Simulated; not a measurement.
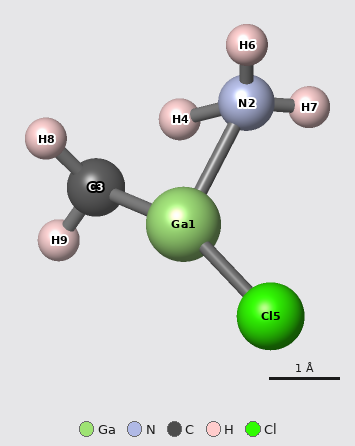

Fig. 1: The structure as given in the input (ball-and-stick view, seen at a tilt; atoms are numbered from 1 in the order of the input). Sticks mark near contacts. Bond lengths as drawn: Cl–Ga 2.14 Å, C–Ga 1.90 Å, C–H 1.09 to 1.10 Å, Ga–N 2.03 Å and H–N 1.01 to 1.26 Å.

## CH$_{5}$ClGaN: a changed input and its effect

System: CH$_{5}$ClGaN.
Method of run 1: RHF/STO-3G.

The geometry comes from this level: PBE0-D4/def2-TZVP. Text and figures count atoms from 1; the logs count them from 0 in places.

## Input file, run 1
```yaml
crystal:
  periodic: [false, false, false]
  atoms:
    - {symbol: Ga, position_ang: [-0.431959, 0.704861, 0.673723]}
    - {symbol: N, position_ang: [1.271717, -0.180750, 0.017002]}
    - {symbol: C, position_ang: [-1.223535, -0.371052, -0.671294]}
    - {symbol: H, position_ang: [0.272537, -0.724753, -0.533812]}
    - {symbol: Cl, position_ang: [-0.231100, 1.678228, 2.565143]}
    - {symbol: H, position_ang: [1.979061, 0.303122, -0.523273]}
    - {symbol: H, position_ang: [1.736205, -0.818472, 0.652989]}
    - {symbol: H, position_ang: [-1.130900, 0.144953, -1.635953]}
    - {symbol: H, position_ang: [-2.241925, -0.736237, -0.544525]}
basis:
  gaussian: {orbitals: STO-3G}
hamiltonian: {xc: hf}
```

Launched with:
```bash
dft run in.yaml --threads 4 --pin off --events-out ev --progress --plain --max-ram 9574MiB
```

Hardware: 4 threads of Arm Neoverse N1, 23 GiB of memory available, shared host.

## Output (run 1)
```
Functional definition: HF
  exchange = exact_x
  correlation = 0
486 factors; integrals over basis functions are off by at most 7.2e-5 eV
mean field evaluation 1: about -66651.3952 eV, gradient 1.8e1 eV
mean field evaluation 2: about -66651.4940 eV, gradient 1.8e1 eV
mean field evaluation 4: about -66652.9625 eV, gradient 2.4e0 eV
mean field evaluation 8: about -66652.9993 eV, gradient 1.1e-1 eV
mean field -66652.99866363 eV, -2449.4525218633 hartree, gradient 1.5e-5 eV, S^2 0.000000; 0 other end points of the search recorded, 0 dependent functions left out
reference -66652.99866363 eV, -2449.4525218633 hartree; 33, 33 occupied and 9, 9 virtual orbitals, 486 factors
Total energy: -66652.99866363 eV, -2449.4525218633 hartree
```

For run 2 the input was changed thus:
```diff
-    - {symbol: Ga, position_ang: [-0.431959, 0.704861, 0.673723]}
-    - {symbol: N, position_ang: [1.271717, -0.180750, 0.017002]}
-    - {symbol: C, position_ang: [-1.223535, -0.371052, -0.671294]}
-    - {symbol: H, position_ang: [0.272537, -0.724753, -0.533812]}
-    - {symbol: Cl, position_ang: [-0.231100, 1.678228, 2.565143]}
-    - {symbol: H, position_ang: [1.979061, 0.303122, -0.523273]}
-    - {symbol: H, position_ang: [1.736205, -0.818472, 0.652989]}
-    - {symbol: H, position_ang: [-1.130900, 0.144953, -1.635953]}
-    - {symbol: H, position_ang: [-2.241925, -0.736237, -0.544525]}
+    - {symbol: Ga, position_ang: [-0.547983, 0.525499, 0.468079]}
+    - {symbol: N, position_ang: [1.395088, -0.161869, 0.028683]}
+    - {symbol: C, position_ang: [-1.756122, -0.280088, -0.604238]}
+    - {symbol: H, position_ang: [1.363085, -0.757761, -0.792278]}
+    - {symbol: Cl, position_ang: [-0.049030, 1.399406, 2.375255]}
+    - {symbol: H, position_ang: [2.046796, 0.596346, -0.141917]}
+    - {symbol: H, position_ang: [1.753000, -0.703990, 0.808678]}
+    - {symbol: H, position_ang: [-1.404339, -0.625801, -1.573034]}
+    - {symbol: H, position_ang: [-2.800396, 0.008159, -0.569227]}
```

How does run 2 compare with run 1?

With the same method and basis, run 2 lies 44.4 kcal/mol lower.

## Output (run 2)
```
Functional definition: HF
  exchange = exact_x
  correlation = 0
486 factors; integrals over basis functions are off by at most 5.2e-5 eV
mean field evaluation 1: about -66652.6093 eV, gradient 2.1e1 eV
mean field evaluation 2: about -66652.6885 eV, gradient 2.1e1 eV
mean field evaluation 4: about -66654.8420 eV, gradient 3.0e0 eV
mean field evaluation 8: about -66654.9240 eV, gradient 4.5e-2 eV
mean field -66654.92239088 eV, -2449.5232175359 hartree, gradient 1.6e-5 eV, S^2 0.000000; 0 other end points of the search recorded, 0 dependent functions left out
reference -66654.92239088 eV, -2449.5232175359 hartree; 33, 33 occupied and 9, 9 virtual orbitals, 486 factors
Total energy: -66654.92239088 eV, -2449.5232175359 hartree
```

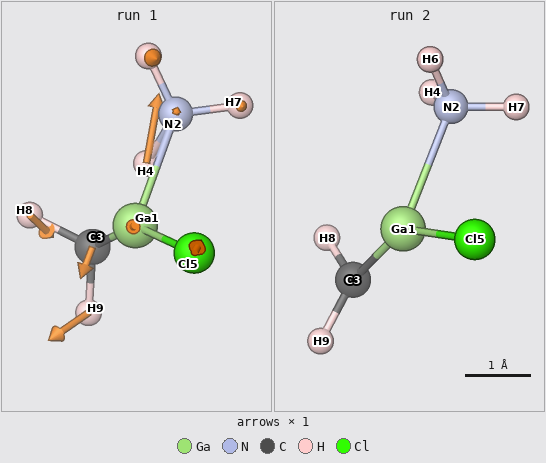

Fig. 2: The two input geometries at one scale (ball-and-stick view, seen at a tilt). The orange arrows on the first give the shifts of the atoms after the best rigid fit, at true length. The atom that moves furthest after the best rigid fit is H4 (1.12 Å). By element the largest moves are H 1.12 Å, C 0.55 Å, Cl 0.40 Å, Ga 0.29 Å, N 0.13 Å. Among the contacts that change: N2–H4 1.264 → 1.015 Å, Ga1–C3 1.896 → 1.805 Å, Ga1–N2 2.029 → 2.107 Å, Ga1–Cl5 2.137 → 2.156 Å.

## The two runs side by side

| quantity | run 1 | run 2 |
| --- | --- | --- |
| outcome | converged | converged |
| total energy (hartree) | −2449.452522 | −2449.523218 |
| basis functions | 42 | 42 |
